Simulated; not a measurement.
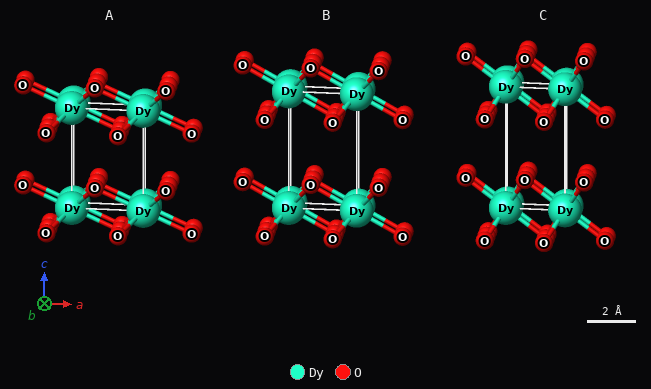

3 geometries from one relaxation of a crystal of DyO₂ (a generated structure, set up in P-3m1) (coarse preliminary run), in shuffled order. A ball-and-stick model of the cell of the calculation, seen from a free direction.

All numbers below come from an electronic-structure code, DFT PBE, scalar-relativistic, plane waves, PAW; 4f electrons in the core of a trivalent norm-conserving potential. Set-up: plane-wave cutoff 630 eV; k-point mesh 6 × 6 × 4; occupations gaussian; smearing width 0.1 eV; no spin polarisation; cell and atoms relaxed; force threshold 0.04 eV/Å; at most 70 steps.

Q: Order the frames from highest to lowest energy.

A: C, B, A. They are steps 0, 3, 11, at +2.818 eV per cell of the calculation, +0.313 eV per cell of the calculation relative to the last. The largest moves relative to the cell, 0.11 Å, are those of O atoms. Dy stays in place. The drawn cell changes as follows: a = b 2.954 → 3.565 Å (+20.7 %), c 5.168 → 4.265 Å (−17.5 %); the volume changes by +20.2 %. Near-neighbour distances that change, for instance: Dy–Dy 2.954 → 3.565 Å, Dy–O 2.140 → 2.271 Å. Bond angles that change, for instance: O–Dy–O 92.7° → 76.6°, Dy–O–Dy 87.3° → 103.4°, O–Dy–O 87.3° → 103.4°. The space group stays P-3m1 (No. 164). Over 9 accepted moves (11 points after the start) the energy falls by 2.818 eV per cell of the calculation. Largest force component: 0.12 eV/Å at the start, 0.0077 eV/Å at the end. Pressure: 41.60 GPa at the start and 0.06 GPa at the end. At 2 points the geometry stayed and the basis and grid were re-selected for the new cell (energy shift of 83.7 meV per cell of the calculation at most each time). The run took 49 s on 1 thread of Intel(R) Xeon(R) Processor @ 2.50GHz (Skylake/Cascade Lake), with other jobs on the host, peak memory 0.34 GiB.

Limits of the set-up: an odd number of electrons was run without spin polarisation, which fails if the electron would localise; layers or molecules are held without a dispersion correction, so their spacing is unreliable.
